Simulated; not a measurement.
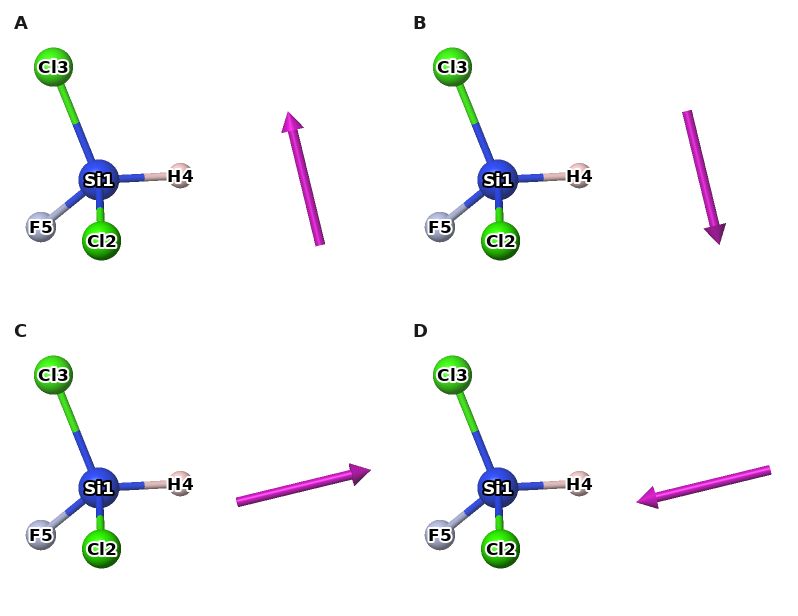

The same molecule four times, each with an arrow. Computed geometry: PBE0-D4/def2-TZVP optimisation. Properties computed with RKS PBE0-D4/def2-TZVP.

### Which arrow points along the dipole moment, from the negative to the positive end?

C. The dipole moment is 1.01 D; it points from the side of F5 to the side of H4 (the outermost atoms at the two ends).

Cost: the PBE0-D4/def2-TZVP vibrational analysis behind this (5 atoms in its input) took 19 s of wall time on 8 threads of Intel Xeon at 2.6 GHz. The host was shared with other jobs. The program was a development build.
